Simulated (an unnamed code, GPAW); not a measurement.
# YN (001), 3 units in an electric field, part 2 of 3

How does YN (001), 3 units screen a perpendicular field?

GPAW 26.7.0 and the unnamed code; unnamed-code plane waves; layer without images along its normal, relaxation of atoms and in-plane cell (the session's first sound run).

So far. Step 2 (Relaxing the atoms): The relaxation lowered the energy of the cell by 0.0664 eV.

### Step 3. Plane waves, PBE

With the geometry fixed, the planar mean of the potential gives the vacuum level on each side.

This step: GPAW, PAW setups; slab in vacuum (GPAW 26.7.0).

The cell differs from the one that the last finished run ended in (c 33.560 → 18.827 Å).

run.py reads:

```python
import json
import numpy as np
from ase import Atoms
from gpaw import GPAW, PW

slab = Atoms(
    ['Y', 'N', 'Y', 'N', 'Y', 'N'],
    positions=[
        [1.70591, 1.70591, 7.00000],
        [-0.00000, -0.00000, 7.03372],
        [0.00000, -0.00000, 9.41340],
        [1.70591, 1.70591, 9.41340],
        [1.70591, 1.70591, 11.82680],
        [-0.00000, -0.00000, 11.79308]],
    cell=[[3.41183, -0.0, 0.0], [-0.0, 3.41183, 0.0], [0.0, 0.0, 18.8268]],
    pbc=[True, True, False])

slab.calc = GPAW(mode=PW(500), xc='PBE', kpts={'size': (8, 8, 1), 'gamma': True},
                 occupations={'name': 'fermi-dirac', 'width': 0.05}, nbands='160%',
                 convergence={'density': 1e-05}, maxiter=200,
                 poissonsolver={'dipolelayer': 'xy'},
                 symmetry={'tolerance': 1e-3}, txt='slab.txt')
result = {}
energy = slab.get_potential_energy()
fermi = slab.calc.get_fermi_level()
v = slab.calc.get_electrostatic_potential().mean((0, 1)) - fermi
n = slab.calc.get_pseudo_density().mean((0, 1))
L = slab.cell[2, 2]
z = np.arange(len(v)) * L / len(v)
low, high = slab.positions[:, 2].min(), slab.positions[:, 2].max()
below, above = np.interp([low - 4.8, high + 4.8], z, v)
slopes = [np.interp(x, z, np.gradient(v, z)) for x in (low - 4.8, high + 4.8)]
eps = np.array([[slab.calc.get_eigenvalues(k, s) for k in range(len(slab.calc.get_ibz_k_points()))]
                for s in range(slab.calc.get_number_of_spins())]) - fermi
top, bottom = eps[eps < 0].max(), eps[eps > 0].min()
dipole = slab.get_dipole_moment()[2]
print(f'energy {energy:.4f} eV, Fermi level {fermi:.4f} eV, dipole {dipole:.5f} e A')
print(f'potential 4.8 A off the faces, from the Fermi level: lower {below:.4f} eV, upper {above:.4f} eV')
print(f'slope of the potential there: lower {slopes[0]:.5f}, upper {slopes[1]:.5f} eV/A')
print(f'nearest levels on the mesh: {top:.4f} and {bottom:.4f} eV')
print('magnetic moment', round(slab.get_magnetic_moment(), 3))
result.update(energy=energy, fermi=fermi, dipole=dipole, below=below, above=above, slopes=slopes, edges=[top, bottom],
              z=z.tolist(), v=v.tolist(), n=n.tolist(), positions=slab.positions.tolist(),
              forces=slab.get_forces(apply_constraint=False).tolist(), moments=slab.get_magnetic_moments().tolist())
json.dump(result, open('result.json', 'w'))
```

Run with:

```sh
OMP_NUM_THREADS=1 OPENBLAS_NUM_THREADS=1 python run.py
```

Log:

```text
energy -46.5704 eV, Fermi level 1.8410 eV, dipole 0.00001 e A
potential 4.8 A off the faces, from the Fermi level: lower 2.8442 eV, upper 2.8442 eV
slope of the potential there: lower -0.00235, upper 0.00235 eV/A
nearest levels on the mesh: -0.1849 and 0.1487 eV
magnetic moment 0.0
```

Numbers from this step:

- dipole along the normal: 1.11e-5 e·Å
- levels nearest the Fermi level on the mesh: -0.1849, 0.1487 eV from the Fermi level
- upper work function: 2.844 eV
- lower work function: 2.844 eV

The electrostatic potential energy of an electron (without an applied field's), less the Fermi level, planar mean by z:

```
z (Å)  electrostatic potential energy of an electron (without an applied field's), less the Fermi level, planar mean (eV)
    0                                                                                                                2.85
    1                                                                                                                2.85
    2                                                                                                                2.84
    3                                                                                                                2.84
    4                                                                                                                2.81
    5                                                                                                                2.52
    6                                                                                                              -0.433
    7                                                                                                               -24.2
    8                                                                                                              -0.960
    9                                                                                                               -12.1
   10                                                                                                               -6.92
   11                                                                                                               -2.61
   12                                                                                                               -20.3
   13                                                                                                               0.706
   14                                                                                                                2.62
   15                                                                                                                2.82
   16                                                                                                                2.84
   17                                                                                                                2.84
   18                                                                                                                2.85
```

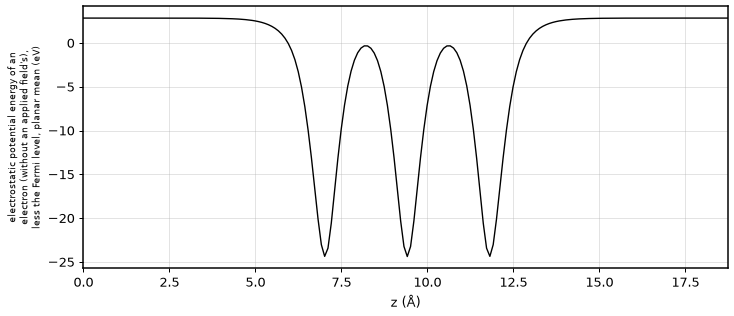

Electrostatic potential energy of an electron (without an applied field's), less the Fermi level, planar mean, plotted against z.

The pseudo valence density, planar mean oscillates, so the rows of the table below give means over windows of 1 Å about each position, cut where the curve ends. Its maxima inside the range that stand out by 2 % of the span (Å: e/Å³): 6.9: 1.18, 9.4: 1.21, 11.9: 1.18. Its minima: 8.3: 0.155, 10.6: 0.155.

Table of pseudo valence density, planar mean by z; means over each step:

```
z (Å)  pseudo valence density, planar mean (e/Å³)
    2                                      1.5e-5
    3                                      1.3e-4
    4                                     0.00122
    5                                      0.0116
    6                                       0.193
    7                                       0.953
    8                                       0.269
    9                                       0.733
   10                                       0.568
   11                                       0.369
   12                                       0.901
   13                                       0.115
   14                                     0.00768
   15                                      8.3e-4
   16                                      9.2e-5
```

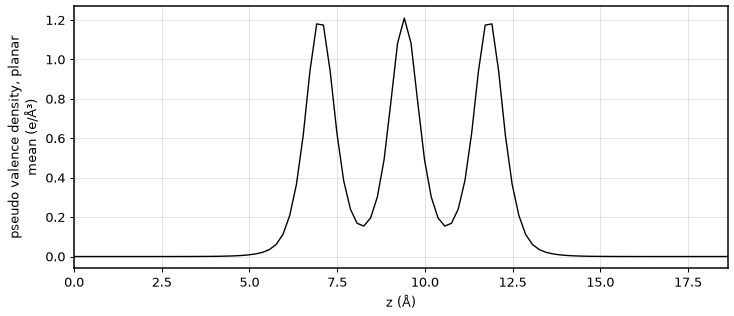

Pseudo valence density, planar mean, plotted against z.

The potential is flat to 0.002 eV/Å where it is read, so the vacuum is wide enough. The geometry is the other program's minimum; here the largest force on a free atom is 0.028 eV/Å.

### Step 4. Field on

A uniform field along the normal polarises the slab; the atoms stay fixed, so this is the electronic response alone.

Changes to run.py since step 3:

```diff
@@ -4,2 +4,3 @@
 from gpaw import GPAW, PW
+from gpaw.external import ConstantElectricField
 
@@ -21,2 +22,3 @@
                  poissonsolver={'dipolelayer': 'xy'},
+                 external=ConstantElectricField(-0.2, [0, 0, 1]),
                  symmetry={'tolerance': 1e-3}, txt='slab.txt')
```

Log:

```text
energy -46.5807 eV, Fermi level 1.8376 eV, dipole -0.10263 e A
potential 4.8 A off the faces, from the Fermi level: lower 2.0548 eV, upper 3.6495 eV
slope of the potential there: lower -0.00182, upper 0.00328 eV/A
nearest levels on the mesh: -0.1828 and 0.1466 eV
magnetic moment 0.0
```

Numbers from this step:

```yaml
dipole_along_the_normal: -0.1026 e·Å
levels_nearest_the_fermi_level_on_the_mesh: -0.1828, 0.1466 eV from the Fermi level
potential_below_the_slab_the_applied_field_s_own_ramp_left_out: 2.055 eV from the Fermi level
potential_above_the_slab_the_applied_field_s_own_ramp_left_out: 3.650 eV from the Fermi level
```

Table of electrostatic potential energy of an electron (without an applied field's), less the Fermi level, planar mean by z:

```
z (Å)  electrostatic potential energy of an electron (without an applied field's), less the Fermi level, planar mean (eV)
    0                                                                                                                2.85
    1                                                                                                                2.06
    2                                                                                                                2.06
    3                                                                                                                2.05
    4                                                                                                                2.03
    5                                                                                                                1.77
    6                                                                                                               -1.07
    7                                                                                                               -24.6
    8                                                                                                               -1.22
    9                                                                                                               -12.2
   10                                                                                                               -6.81
   11                                                                                                               -2.32
   12                                                                                                               -19.8
   13                                                                                                                1.37
   14                                                                                                                3.39
   15                                                                                                                3.62
   16                                                                                                                3.65
   17                                                                                                                3.65
   18                                                                                                                3.65
```

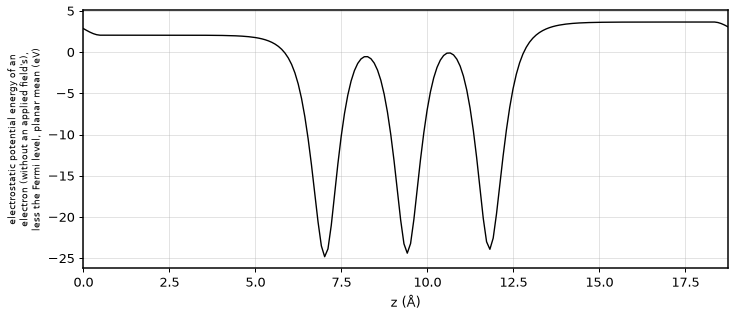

Electrostatic potential energy of an electron (without an applied field's), less the Fermi level, planar mean, plotted against z.

Force by atom:

```
atom  x (eV/Å)  y (eV/Å)  z (eV/Å)    size
  Y1    0.0000    0.0000   -0.0473  0.0473
  N2    0.0000    0.0000    0.0997  0.0997
  Y3    0.0000    0.0000   -0.0678  0.0678
  N4    0.0000    0.0000    0.0690  0.0690
  Y5    0.0000    0.0000   -0.0974  0.0974
  N6    0.0000    0.0000    0.0444  0.0444
```

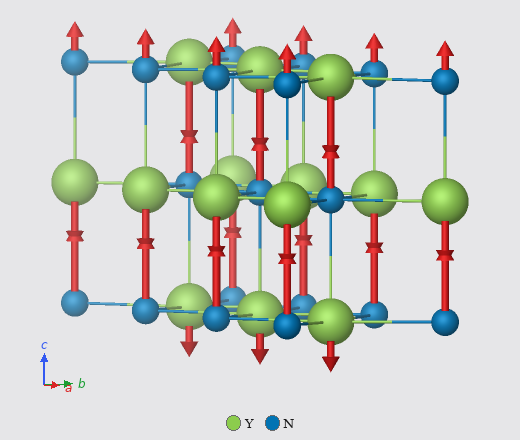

Force as arrows, the longest 0.0997 eV/Å. 3×1×1 cells are drawn. Some periodic images of atoms are drawn too.

The dipole is now -0.103 e Å, against 1.1e-5 in the run without a field.

### Step 5. Field on

Changes to run.py since step 4:

```diff
@@ -22,3 +22,3 @@
                  poissonsolver={'dipolelayer': 'xy'},
-                 external=ConstantElectricField(-0.2, [0, 0, 1]),
+                 external=ConstantElectricField(-0.1, [0, 0, 1]),
                  symmetry={'tolerance': 1e-3}, txt='slab.txt')
```

Log:

```text
energy -46.5730 eV, Fermi level 1.8401 eV, dipole -0.05127 e A
potential 4.8 A off the faces, from the Fermi level: lower 2.4480 eV, upper 3.2447 eV
slope of the potential there: lower -0.00205, upper 0.00275 eV/A
nearest levels on the mesh: -0.1844 and 0.1482 eV
magnetic moment 0.0
```

This step gave:

| Item | Value |
| --- | --- |
| dipole along the normal | -0.05127 e·Å |
| levels nearest the Fermi level on the mesh | -0.1844, 0.1482 eV from the Fermi level |
| potential below the slab, the applied field's own ramp left out | 2.448 eV from the Fermi level |
| potential above the slab, the applied field's own ramp left out | 3.245 eV from the Fermi level |

Electrostatic potential energy of an electron (without an applied field's), less the Fermi level, planar mean against z:

```
z (Å)  electrostatic potential energy of an electron (without an applied field's), less the Fermi level, planar mean (eV)
    0                                                                                                                2.85
    1                                                                                                                2.45
    2                                                                                                                2.45
    3                                                                                                                2.44
    4                                                                                                                2.42
    5                                                                                                                2.14
    6                                                                                                              -0.753
    7                                                                                                               -24.4
    8                                                                                                               -1.09
    9                                                                                                               -12.2
   10                                                                                                               -6.86
   11                                                                                                               -2.47
   12                                                                                                               -20.1
   13                                                                                                                1.04
   14                                                                                                                3.00
   15                                                                                                                3.22
   16                                                                                                                3.24
   17                                                                                                                3.25
   18                                                                                                                3.25
```

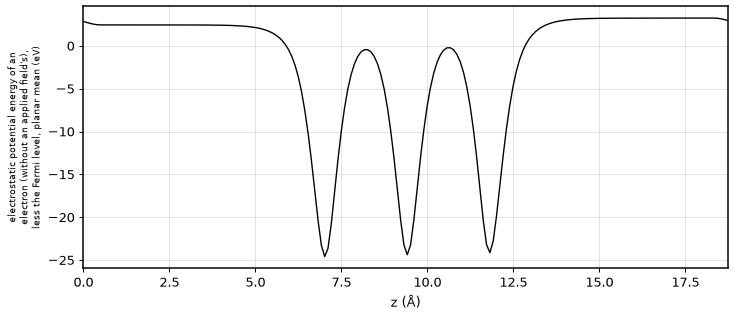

Electrostatic potential energy of an electron (without an applied field's), less the Fermi level, planar mean against z.

Force by atom:

```
atom  x (eV/Å)  y (eV/Å)  z (eV/Å)    size
  Y1    0.0000    0.0000   -0.0093  0.0093
  N2    0.0000    0.0000    0.0624  0.0624
  Y3    0.0000    0.0000   -0.0343  0.0343
  N4    0.0000    0.0000    0.0350  0.0350
  Y5    0.0000    0.0000   -0.0634  0.0634
  N6    0.0000    0.0000    0.0098  0.0098
```

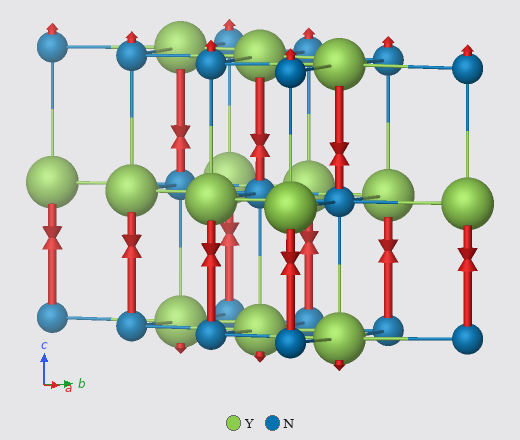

Force as arrows, the longest 0.0634 eV/Å. 3×1×1 cells are drawn. Some periodic images of atoms are drawn too.

The dipole is now -0.0513 e Å, against 1.1e-5 in the run without a field.

### Step 6. In a field

Changes to run.py since step 5:

```diff
@@ -22,3 +22,3 @@
                  poissonsolver={'dipolelayer': 'xy'},
-                 external=ConstantElectricField(-0.1, [0, 0, 1]),
+                 external=ConstantElectricField(-0.05, [0, 0, 1]),
                  symmetry={'tolerance': 1e-3}, txt='slab.txt')
```

Log:

```text
energy -46.5711 eV, Fermi level 1.8407 eV, dipole -0.02562 e A
potential 4.8 A off the faces, from the Fermi level: lower 2.6458 eV, upper 3.0439 eV
slope of the potential there: lower -0.00219, upper 0.00254 eV/A
nearest levels on the mesh: -0.1848 and 0.1486 eV
magnetic moment 0.0
```

Table of electrostatic potential energy of an electron (without an applied field's), less the Fermi level, planar mean by z:

```
z (Å)  electrostatic potential energy of an electron (without an applied field's), less the Fermi level, planar mean (eV)
    0                                                                                                                2.85
    1                                                                                                                2.65
    2                                                                                                                2.65
    3                                                                                                                2.64
    4                                                                                                                2.61
    5                                                                                                                2.33
    6                                                                                                              -0.593
    7                                                                                                               -24.3
    8                                                                                                               -1.02
    9                                                                                                               -12.1
   10                                                                                                               -6.89
   11                                                                                                               -2.54
   12                                                                                                               -20.2
   13                                                                                                               0.873
   14                                                                                                                2.81
   15                                                                                                                3.02
   16                                                                                                                3.04
   17                                                                                                                3.04
   18                                                                                                                3.04
```

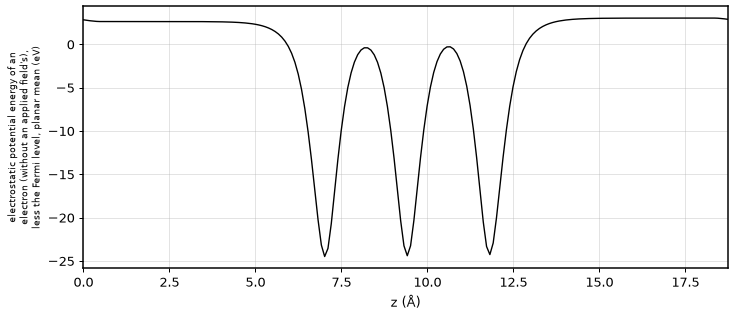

Electrostatic potential energy of an electron (without an applied field's), less the Fermi level, planar mean against z.

[end of part 2 of 3]

[Logs are printed without paths, hosts, clocks, repeated set-up lines and the standing remarks that a program may print on its own settings, such as how far it seeks lower states.]

[Hosts, paths, dates, database ids (printed as entryN), source tags and the programs' standing remarks are cut or masked in the printed files.]
